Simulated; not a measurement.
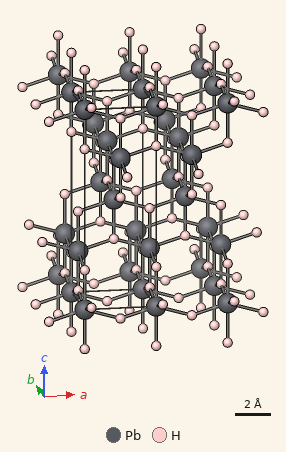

Starting structure of solid H2Pb (built on the anatase type). The picture is a ball-and-stick view of the conventional cell (2 times the calculation's cell), repeated 2 × 2 × 1 with one cell outlined, seen slightly off an axis. Lengths and directions refer to the drawn axes.

These are results of DFT, r2SCAN+rVV10, plane waves, PAW, not measurements.

Input file:
```yaml
crystal:
  lattice:
    - [-2.1209188297, 2.1209188297, 6.0148206158]
    - [2.1209188297, -2.1209188297, 6.0148206158]
    - [2.1209188297, 2.1209188297, -6.0148206158]
  atoms:
    - { symbol: Pb, position: [0.75, 0.25, 0.5] }
    - { symbol: Pb, position: [0.0, 0.0, 0.0] }
    - { symbol: H, position: [0.5525309081, 0.0525309081, 0.5] }
    - { symbol: H, position: [0.8025309081, 0.8025309081, 0.0] }
    - { symbol: H, position: [0.1974690919, 0.1974690919, 0.0] }
    - { symbol: H, position: [0.9474690919, 0.4474690919, 0.5] }
kpoints:
  mp_grid: { grid: [8, 8, 8] }
hamiltonian:
  xc: r2scan
  dispersion: rvv10
scf:
  occupations: { method: fermi_dirac, width: 0.03 }
relax:
  f_tol: 0.01
  cell: {}
  max_steps: 120
```

Command:
```bash
dft run input.yaml --threads 2 --pin off --max-ram 2211MiB --backend cpu --events-out ev --progress --plain --runs-dir out
```

> Predict the outcome.

The atoms keep their places relative to the cell (all moves are under 0.005 Å). The volume changes by +1.1 %, with a = b 4.242 → 4.249 Å (+0.2 %), c 12.030 → 12.120 Å (+0.8 %). Near-neighbour distances that change, for instance: Pb1–H3 2.375 → 2.393 Å, Pb1–H4 2.213 → 2.218 Å. The space group stays I4_1/amd (No. 141). The energy falls by 1.9 meV per cell of the calculation in 2 accepted moves (3 points after the start). The largest force component goes from 0.018 to under 0.0001 eV/Å. The pressure goes from 0.37 to −0.01 GPa. The SCF was repeated once at an unchanged geometry on a basis and grid sized afresh for the cell, which shifted the energy by 0.1 meV per cell of the calculation at most.

History of the run:

```csv
step,"E − E(0), meV/atom","largest force component, eV/Å","pressure, GPa","volume, Å³/atom",note
0,0.00,0.0176,0.37,18.038,
1,-0.04,0.0263,-0.29,18.390,
2,-0.29,0.0001,-0.01,18.238,
3,-0.31,0.0000,-0.01,18.238,"same geometry, new basis"
```

Final geometry:

```
Pb H
1.0
    -2.12474    2.12474    6.05995
     2.12474   -2.12474    6.05995
     2.12474    2.12474   -6.05995
Pb H
2 4
Direct
  0.75000 0.25000 0.50000
  0.00000 0.00000 0.00000
  0.55255 0.05255 0.50000
  0.80255 0.80255 0.00000
  0.19745 0.19745 0.00000
  0.94745 0.44745 0.50000
```

Timing: the r2SCAN+rVV10 relaxation behind this (6 atoms in its input) took 1.9 min on 2 threads of Intel Xeon at 2.5 GHz (Skylake/Cascade Lake), with a peak memory of 0.85 GiB. The host was shared, so the time is rough. The program was a development build.
